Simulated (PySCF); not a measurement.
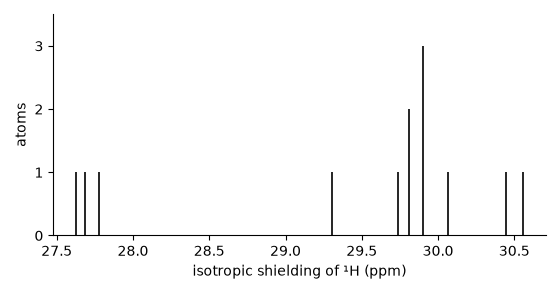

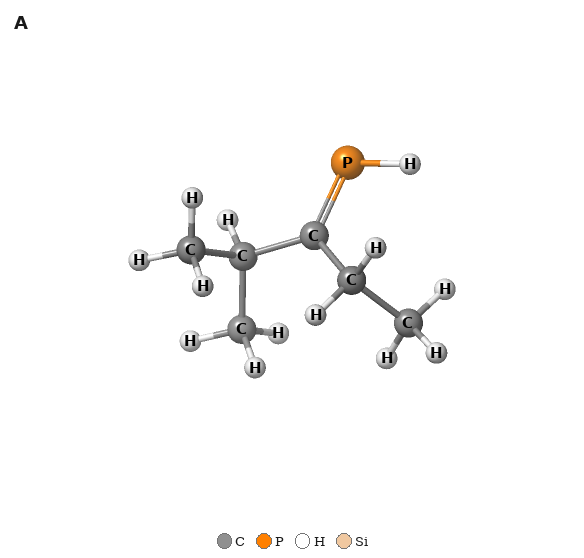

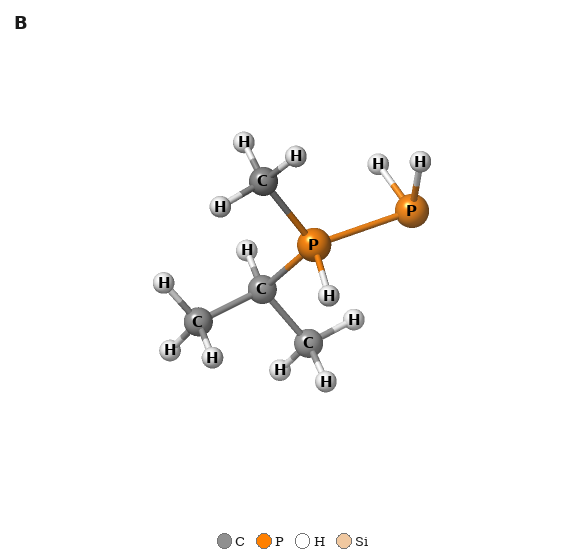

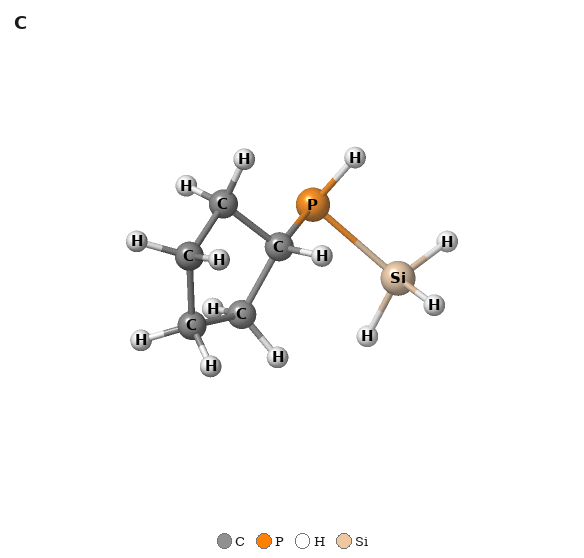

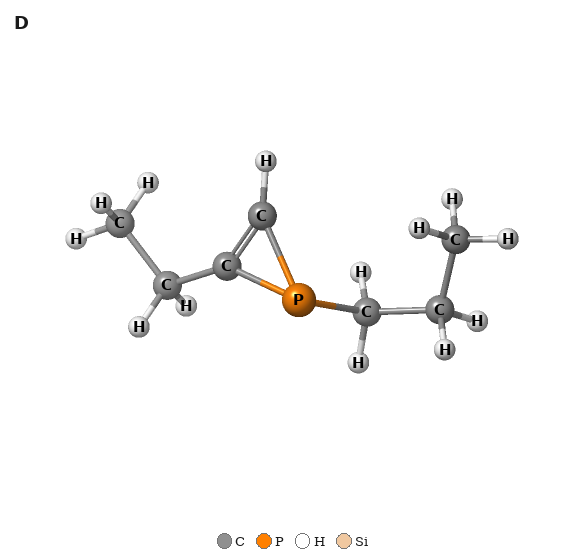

The sticks are computed shieldings of one of the molecules, for one fixed geometry (GFN2-xTB) with near-equal lines merged to their mean. Low shielding means a high chemical shift. Method: GIAO PBE0/pcSseg-1 NMR shielding, non-relativistic, gas phase (PySCF 2.14.0).

### Match the spectrum to a structure.

C, `[SiH3]PC1CCCC1`. Its 13 H atoms give lines at 27.62, 27.69, 27.77, 29.30, 29.73, 29.81 (2 atoms), 29.90 (3 atoms), 30.07, 30.45, 30.56 ppm.

The geometry is semi-empirical. Around P, Si such bond lengths and angles can be off by a tenth of an ångström or more and by several degrees, and values that hang on the shape move with them.

Cost: 4 timed runs behind this (PBE0/pcSseg-1 NMR shielding; inputs of 19 to 21 atoms) needed 22 to 47 s of wall time each, on one thread of Arm Neoverse V1 or Arm Neoverse V2 (where recorded). Some hosts were shared with other jobs, which can slow a run.
